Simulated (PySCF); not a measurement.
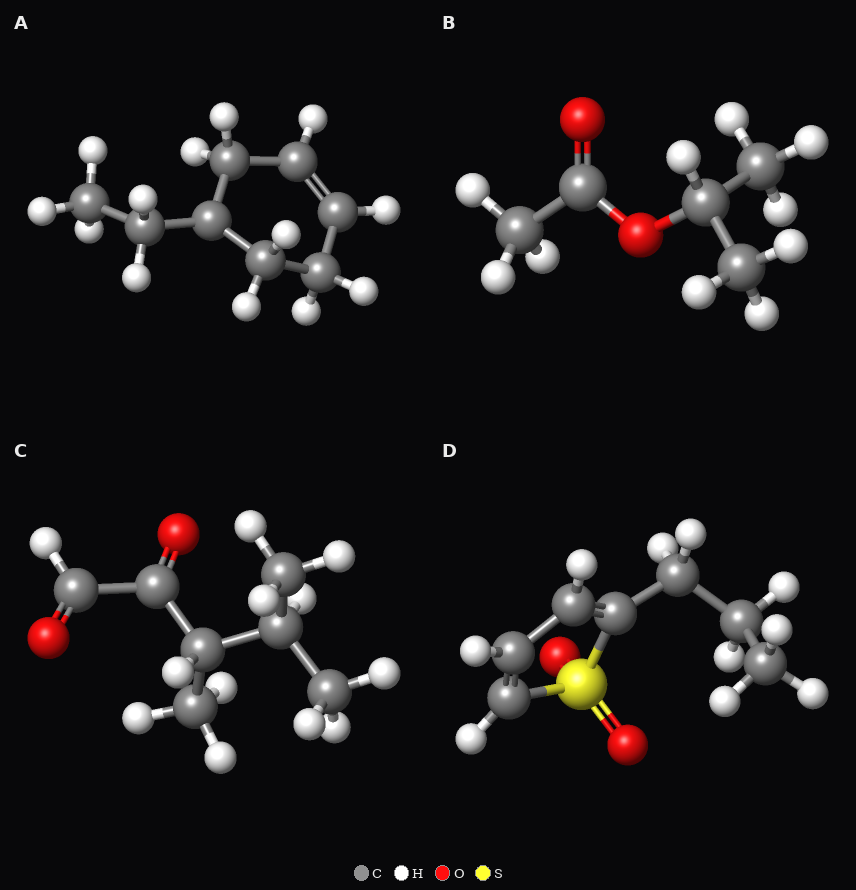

Figure drawn from computed geometries.

```xyz
21
charge 0, multiplicity 1
C    -2.0184   -0.8415   -0.2965
C    -0.9349   -0.1584    0.5299
C    -1.3904    1.2347    0.9549
C     0.4044   -0.0890   -0.2161
C     0.8941   -1.4369   -0.7632
C     1.5075    0.4334    0.6699
O     1.5743    0.2814    1.8661
C     2.6634    1.1767   -0.0091
O     2.6957    1.4330   -1.1805
H    -2.9784   -0.8263    0.2416
H    -1.7832   -1.8931   -0.5145
H    -2.1703   -0.3218   -1.2577
H    -0.7598   -0.7541    1.4434
H    -1.5747    1.8724    0.0741
H    -0.6466    1.7355    1.5916
H    -2.3286    1.1821    1.5277
H     0.3213    0.6049   -1.0714
H     1.8886   -1.3435   -1.2244
H     0.9553   -2.1843    0.0432
H     0.2123   -1.8145   -1.5372
H     3.4710    1.4667    0.7095
```

**Which picture belongs to the input above?**

C. The file holds C7H12O2, `CC(C)[C@H](C)C(=O)C=O`.

Run times: 4 timed runs behind this (inputs of 17 to 21 atoms) took 43 s to 4 min of wall time each, on one thread (processor not recorded).
